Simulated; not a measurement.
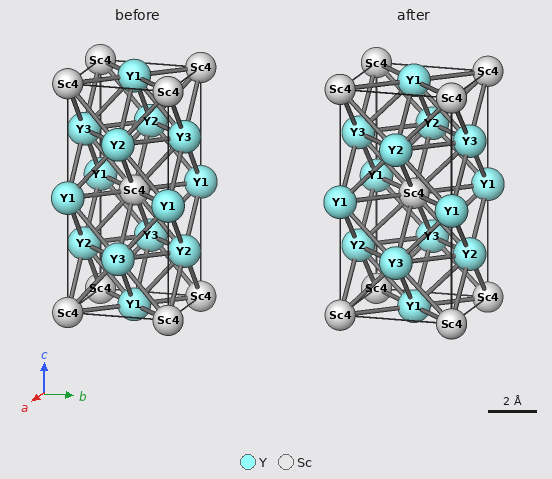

The structure of crystalline Y₃Sc (built on the TiAl3 (D0_22)_139 type) (coarse preliminary run) before (left) and after (right) a relaxation, at one scale.

Style: ball-and-stick. Shown: the conventional cell (2 times the calculation's cell), slightly off an axis. Lengths and directions refer to the drawn axes.

Case: TiAl3 (D0_22) type (I4/mmm, No. 139).

Theory: DFT PBE, scalar-relativistic, plane waves, PAW.

Input file:
```yaml
crystal:
  lattice:
    - [-2.2358778336, 2.2358778336, 4.9944284074]
    - [2.2358778336, -2.2358778336, 4.9944284074]
    - [2.2358778336, 2.2358778336, -4.9944284074]
  atoms:
    - { symbol: "Y", position: [0.5, 0.5, 0.0] }
    - { symbol: "Y", position: [0.25, 0.75, 0.5] }
    - { symbol: "Y", position: [0.75, 0.25, 0.5] }
    - { symbol: Sc, position: [0.0, 0.0, 0.0] }
basis:
  ecutwfc: 420
kpoints:
  mp_grid: { grid: [6, 6, 6] }
hamiltonian:
  xc: pbe
scf:
  occupations: { method: gaussian, width: 0.1 }
  lower_state_search: "off"
output:
  forces: true
  stress: true
  eigenvalues: true
relax:
  adjacent_minimum: "off"
  f_tol: 0.04
  max_steps: 70
  cell: { stress_tol: 0.4 }
```

Launched with:
```bash
dft run input.yaml --threads 1 --pin off --max-ram 2560MiB --backend cpu --events-out ev --progress --plain --runs-dir out
```

Describe what moved and what it gained.

Answer. Over 4 accepted moves (5 points after the start) the energy falls by 190 meV per atom. All forces vanish by symmetry, so only the cell relaxes. Pressure: 11.21 GPa at the start and 0.06 GPa at the end. At 1 point the geometry stayed and the basis and grid were re-selected for the new cell (energy shift of 0.3 meV per atom at most each time). The atoms keep their places relative to the cell (all moves are under 0.005 Å). The drawn cell changes as follows: a = b 4.472 → 4.965 Å (+11.0 %), c 9.989 → 9.859 Å (−1.3 %); the volume changes by +21.6 %. Some distances before and after: Y2–Y3 3.162 → 3.510 Å, Y1–Sc4 3.162 → 3.510 Å, Y1–Y2 3.352 → 3.498 Å, Y2–Sc4 3.352 → 3.498 Å. The space group stays I4/mmm (No. 139). Cost: 29 s on 1 thread of Arm Neoverse V2 (shared host), peak memory 0.44 GiB.
